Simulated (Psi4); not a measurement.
# Single-point calculation, with input and output: C$_{2}$H$_{4}$OSi

The run: single-point calculation of C$_{2}$H$_{4}$OSi, SMILES OC#C[SiH3]. Method and program: MP2/def2-SVP, RHF (Psi4 1.11).

The geometry comes from this level: PBE0-D4/def2-TZVP.

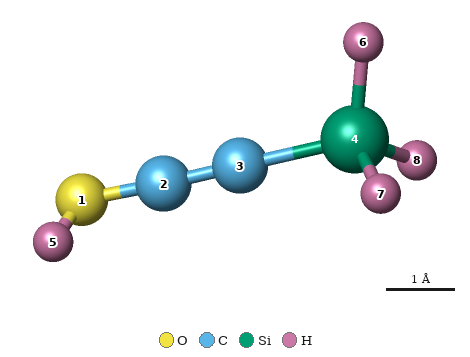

The structure as given in the input (ball-and-stick view, seen at a tilt; atoms are numbered from 1 in the order of the input). Bond lengths as drawn: C–C 1.21 Å, C–O 1.30 Å, C–Si 1.81 Å, H–O 0.97 Å and H–Si 1.49 Å.

### Input (job.in)
```
memory 1600 mb

molecule molecule1 {
  O      2.579200     0.927900     0.488100
  C      1.380900     0.489600     0.263100
  C      0.263000     0.053700     0.119800
  Si    -1.409600    -0.594800    -0.108400
  H      2.920800     1.394400    -0.284700
  H     -2.349500     0.046300     0.846200
  H     -1.863400    -0.311200    -1.494000
  H     -1.429300    -2.063000     0.114200
  units angstrom
  symmetry c1
}

set basis def2-SVP
set scf_type df
set num_frozen_docc 8
set scf_initial_accelerator none

e, wfn = energy('mp2', return_wfn=True)
```

Hardware: 1 thread of Intel Xeon @ 3.00GHz (Skylake/Cascade Lake), 64 GiB of memory available, shared host.

Command:
```bash
psi4 -i job.in -o job.out -n 1
```

### Log
```
Psi4 1.11 release

   => Loading Basis Set <=

    Name: DEF2-SVP
    Role: ORBITAL
    Keyword: BASIS

         ---------------------------------------------------------
                                   SCF
                              RHF Reference
                        1 Threads,   1525 MiB Core
         ---------------------------------------------------------

  ==> Geometry <==

    Molecular point group: c1
    Full point group: C1

    Geometry (in Angstrom), charge = 0, multiplicity = 1:

       Center              X                  Y                   Z               Mass
    ------------   -----------------  -----------------  -----------------  -----------------
         O            2.318073710705     0.875405058283     0.369431347309    15.994914619570
         C            1.119773710705     0.437105058283     0.144431347309    12.000000000000
         C            0.001873710705     0.001205058283     0.001131347309    12.000000000000
         SI          -1.670726289295    -0.647294941717    -0.227068652691    27.976926534650
         H            2.659673710705     1.341905058283    -0.403368652691     1.007825032230
         H           -2.610626289295    -0.006194941717     0.727531347309     1.007825032230
         H           -2.124526289295    -0.363694941717    -1.612668652691     1.007825032230
         H           -1.690426289295    -2.115494941717    -0.004468652691     1.007825032230

  Running in c1 symmetry.

  Rotational constants: A =      2.54366  B =      0.07120  C =      0.07098 [cm^-1]
  Rotational constants: A =  76256.90691  B =   2134.64608  C =   2127.90435 [MHz]
  Nuclear repulsion =  131.754141004311577

  Charge       = 0
  Multiplicity = 1
  Electrons    = 38
  Nalpha       = 19
  Nbeta        = 19

  ==> Algorithm <==

  SCF Algorithm Type is DF.
  DIIS enabled.
  MOM disabled.
  Fractional occupation disabled.
  Guess Type is SAD.
  Energy threshold   = 1.00e-08
  Density threshold  = 1.00e-08
  Integral threshold = 1.00e-12

  ==> Primary Basis <==

  Basis Set: DEF2-SVP
    Blend: DEF2-SVP
    Number of shells: 38
    Number of basis functions: 80
    Number of Cartesian functions: 84
    Spherical Harmonics?: true
    Max angular momentum: 2

   => Loading Basis Set <=

    Name: (DEF2-SVP AUX)
    Role: JKFIT
    Keyword: DF_BASIS_SCF

  ==> Integral Setup <==

  DFHelper Memory: AOs need 0.022 GiB; user supplied 1.118 GiB.
  SCF_SUBTYPE=INCORE selected. In-core MEM_DF algorithm will be used.
  Using in-core AOs.

  ==> MemDFJK: Density-Fitted J/K Matrices <==

    J tasked:                   Yes
    K tasked:                   Yes
    wK tasked:                   No
    Memory [MiB]:              1144
    Algorithm:                 Core
    Schwarz Cutoff:           1E-12
    Mask sparsity (%):       6.8438
    Fitting Condition:        1E-10

   => Auxiliary Basis Set <=

  Basis Set: (DEF2-SVP AUX)
    Blend: DEF2-UNIVERSAL-JKFIT
    Number of shells: 137
    Number of basis functions: 427
    Number of Cartesian functions: 506
    Spherical Harmonics?: true
    Max angular momentum: 4

  Minimum eigenvalue in the overlap matrix is 3.2480271005E-04.
  Reciprocal condition number of the overlap matrix is 7.3143142838E-05.
    Using symmetric orthogonalization.

  ==> Pre-Iterations <==

  SCF Guess: Superposition of Atomic Densities via on-the-fly atomic UHF (no occupation information).

   -------------------------
    Irrep   Nso     Nmo
   -------------------------
     A         80      80
   -------------------------
    Total      80      80
   -------------------------

  ==> Iterations <==

                           Total Energy        Delta E     RMS |[F,P]|

   @DF-RHF iter SAD:  -440.68754923988558   -4.40688e+02   0.00000e+00
   @DF-RHF iter   1:  -441.47946267240923   -7.91913e-01   4.94212e-03 DIIS
   @DF-RHF iter   2:  -441.55287692161170   -7.34142e-02   2.64326e-03 DIIS
   @DF-RHF iter   3:  -441.57501906703959   -2.21421e-02   6.95125e-04 DIIS
   @DF-RHF iter   4:  -441.57718491502942   -2.16585e-03   2.45790e-04 DIIS
   @DF-RHF iter   5:  -441.57751559308934   -3.30678e-04   5.42754e-05 DIIS
   @DF-RHF iter   6:  -441.57753455894920   -1.89659e-05   2.26229e-05 DIIS
   @DF-RHF iter   7:  -441.57753878870716   -4.22976e-06   9.30410e-06 DIIS
   @DF-RHF iter   8:  -441.57754038294797   -1.59424e-06   4.45005e-06 DIIS
   @DF-RHF iter   9:  -441.57754090611940   -5.23171e-07   1.33519e-06 DIIS
   @DF-RHF iter  10:  -441.57754094320217   -3.70828e-08   2.41476e-07 DIIS
   @DF-RHF iter  11:  -441.57754094398382   -7.81654e-10   5.15774e-08 DIIS
   @DF-RHF iter  12:  -441.57754094401071   -2.68869e-11   1.35429e-08 DIIS
   @DF-RHF iter  13:  -441.57754094401201   -1.30740e-12   2.95824e-09 DIIS
  Energy and wave function converged.

  ==> Post-Iterations <==

    Orbital Energies [Eh]
    ---------------------

    Doubly Occupied:

       1A    -68.764346     2A    -20.642015     3A    -11.314752
       4A    -11.212475     5A     -6.133430     6A     -4.244247
       7A     -4.243907     8A     -4.243821     9A     -1.449644
      10A     -1.013810    11A     -0.837778    12A     -0.748515
      13A     -0.679442    14A     -0.635199    15A     -0.553814
      16A     -0.490213    17A     -0.488307    18A     -0.392894
      19A     -0.375801

    Virtual:

      20A      0.145538    21A      0.160562    22A      0.166162
      23A      0.182604    24A      0.263515    25A      0.275022
      26A      0.287972    27A      0.316146    28A      0.372335
      29A      0.469377    30A      0.470497    31A      0.513262
      32A      0.658634    33A      0.659744    34A      0.665613
      35A      0.687967    36A      0.695572    37A      0.738260
      38A      0.752932    39A      0.754080    40A      0.803686
      41A      0.844261    42A      0.912113    43A      0.940600
      44A      0.964331    45A      1.080837    46A      1.160679
      47A      1.160977    48A      1.227671    49A      1.287571
      50A      1.317394    51A      1.343467    52A      1.486596
      53A      1.604300    54A      1.640496    55A      1.677133
      56A      1.727487    57A      1.777542    58A      1.803116
      59A      1.822823    60A      1.885763    61A      1.922458
      62A      1.964607    63A      1.999010    64A      2.013755
      65A      2.061259    66A      2.219856    67A      2.221679
      68A      2.291143    69A      2.494167    70A      2.500058
      71A      2.511253    72A      2.645853    73A      2.730415
      74A      2.776151    75A      3.254536    76A      3.427284
      77A      3.556398    78A      3.607851    79A      3.999017
      80A      4.233097

    Final Occupation by Irrep:
              A
    DOCC [    19 ]
    NA   [    19 ]
    NB   [    19 ]

  @DF-RHF Final Energy:  -441.57754094401201

   => Energetics <=

    Nuclear Repulsion Energy =            131.7541410043115775
    One-Electron Energy =                -869.7345392412757974
    Two-Electron Energy =                 296.4028572929522056
    Total Energy =                       -441.5775409440120143

Computation Completed

Properties will be evaluated at   0.000000,   0.000000,   0.000000 [a0]

Properties computed using the SCF density matrix

 Multipole Moments:

 ------------------------------------------------------------------------------------
     Multipole            Electronic (a.u.)      Nuclear  (a.u.)        Total (a.u.)
 ------------------------------------------------------------------------------------

 L = 1.  Multiply by 2.5417464519 to convert [e a0] to [Debye]
 Dipole X            :          4.1091847           -3.5557068            0.5534779
 Dipole Y            :          1.5517594           -1.0818829            0.4698765
 Dipole Z            :          0.6634211           -1.2152995           -0.5518784
 Magnitude           :                                                    0.9119712

 ------------------------------------------------------------------------------------

	total time  =          1 seconds =       0.02 minutes

  //>>>>>>>>>>>>>>>>>>>>>>>>>>>>>>>>>>>//
  //               DFMP2               //
  //<<<<<<<<<<<<<<<<<<<<<<<<<<<<<<<<<<<//

   => Loading Basis Set <=

    Name: (DEF2-SVP AUX)
    Role: RIFIT
    Keyword: DF_BASIS_MP2

	 --------------------------------------------------------
	                          DF-MP2
	      2nd-Order Density-Fitted Moller-Plesset Theory
	              RMP2 Wavefunction,   1 Threads

	 --------------------------------------------------------

   => Auxiliary Basis Set <=

  Basis Set: (DEF2-SVP AUX)
    Blend: DEF2-SVP-RI
    Number of shells: 92
    Number of basis functions: 262
    Number of Cartesian functions: 298
    Spherical Harmonics?: true
    Max angular momentum: 3

	 --------------------------------------------------------
	                 NBF =    80, NAUX =   262
	 --------------------------------------------------------
	   CLASS    FOCC     OCC    AOCC    AVIR     VIR    FVIR
	   PAIRS       8      19      11      61      61       0
	 --------------------------------------------------------

	-----------------------------------------------------------
	 ==================> DF-MP2 Energies <====================
	-----------------------------------------------------------
	 Reference Energy          =    -441.5775409440120143 [Eh]
	 Singles Energy            =      -0.0000000000000000 [Eh]
	 Same-Spin Energy          =      -0.1284932075703752 [Eh]
	 Opposite-Spin Energy      =      -0.4021979186274606 [Eh]
	 Correlation Energy        =      -0.5306911261978359 [Eh]
	 Total Energy              =    -442.1082320702098514 [Eh]
	-----------------------------------------------------------
	 ================> DF-SCS-MP2 Energies <==================
	-----------------------------------------------------------
	 SCS Same-Spin Scale       =       0.3333333333333333 [-]
	 SCS Opposite-Spin Scale   =       1.2000000000000000 [-]
	 SCS Same-Spin Energy      =      -0.0428310691901251 [Eh]
	 SCS Opposite-Spin Energy  =      -0.4826375023529527 [Eh]
	 SCS Correlation Energy    =      -0.5254685715430778 [Eh]
	 SCS Total Energy          =    -442.1030095155550725 [Eh]
	-----------------------------------------------------------

	total time  =          0 seconds =       0.00 minutes

    Psi4 run time: 0:00:01.16
```

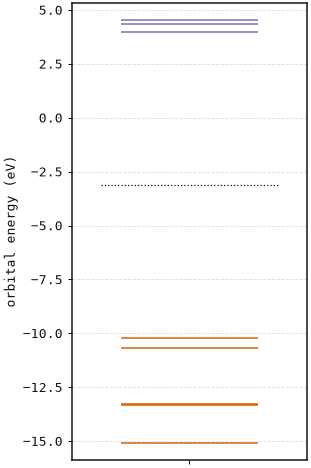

Orbital energies near the frontier (SCF reference); the dotted line parts filled from empty levels, and levels within 0.02 eV of each other stand side by side. Highest filled −10.23 eV, lowest empty 3.96 eV, 14.19 eV apart.

### Key numbers

| quantity | value |
| --- | --- |
| outcome | converged |
| total energy | −442.108232 hartree |
| SCF energy | −441.577541 hartree |
| MP2 energy | −442.108232 hartree |
| correlation energy | −0.530691 hartree |
| basis functions | 80 |
| HOMO of the SCF reference | −10.23 eV |
| LUMO of the SCF reference | 3.96 eV |
| wall time | 2.4 s |
| peak memory | 0.18 GiB |
